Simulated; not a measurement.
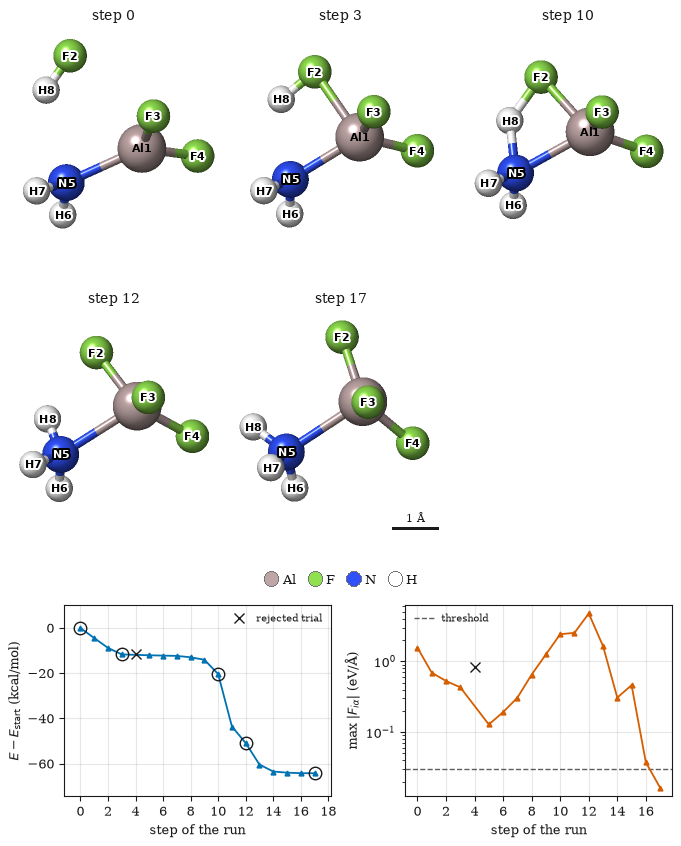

Frames of a relaxation of AlNH₃F₃, marked on the history of the run. The picture is a ball-and-stick view, seen at a tilt.

The run was meant to prepare an end point of a later path (reaction) calculation, from a guessed geometry; whether the relaxed structure still is that end point isn't judged here.

These are results of an electronic-structure code, RHF/6-31G*, not measurements. Settings: no spin polarisation; force threshold 0.03 eV/Å; at most 50 steps.

> Describe the path.

The energy falls by 64.2 kcal/mol in 16 accepted moves (17 points after the start). Largest force component: 1.6 eV/Å at the start, 0.016 eV/Å at the end. The line search rejected the trial step at point 4 of the run, counted from 0. The largest move after the best rigid fit is that of H8, 1.29 Å. Largest moves by element: H 1.29 Å, F 1.03 Å, Al 0.72 Å, N 0.37 Å. Among the contacts that change: F2–H8 0.921 → 2.773 Å, N5–H8 2.255 → 1.006 Å, Al1–F2 2.879 → 1.646 Å, Al1–N5 1.863 → 2.028 Å. New bonds form, among them: Al1–F2 (2.88 → 1.65 Å), N5–H8 (2.25 → 1.01 Å). Bonds break, among them: F2–H8 (0.92 → 2.77 Å). Among the angles between lasting bonds that change: F3–Al1–N5 120.0° → 100.7°, Al1–N5–H6 120.2° → 110.7°, F3–Al1–F4 120.2° → 116.6°. From step 0 to 3: F2 moves most (0.58 Å), energy −11.7 kcal/mol. From step 3 to 10: H8 moves most (0.50 Å), energy −8.66 kcal/mol. From step 10 to 12: H8 moves most (0.39 Å), energy −30.5 kcal/mol. From step 12 to 17: F and H atoms move most (0.52 Å), energy −13.3 kcal/mol.

```tsv
step	E − E(0), kcal/mol	largest force component, eV/Å	note
0	0.00	1.5600	
1	-4.44	0.6932	
2	-8.79	0.5291	
3	-11.68	0.4300	
4	-11.37	0.8405	rejected
5	-12.06	0.1285	
6	-12.21	0.1919	
7	-12.34	0.3071	
8	-12.95	0.6516	
9	-14.04	1.2560	
10	-20.35	2.4259	
11	-43.54	2.5302	
12	-50.85	4.7581	
13	-60.35	1.6481	
14	-63.45	0.3075	
15	-63.94	0.4617	
16	-64.18	0.0375	
17	-64.20	0.0164
```

Limits of the set-up: the start holds two separate molecules, 2.3 Å apart at their closest, whose relative position is a soft coordinate and is computed without a dispersion correction; Hartree-Fock leaves out electron correlation.

The run behind this (8 atoms in its input) took 31 s of wall time on one thread of Arm Neoverse V1, with a peak memory of 0.15 GiB. The command was `dft run input.yaml --threads 1 --pin off --max-ram 2048MiB --backend cpu --events-out ev --progress --plain --runs-dir out`. The host was shared, and the program was a development build.
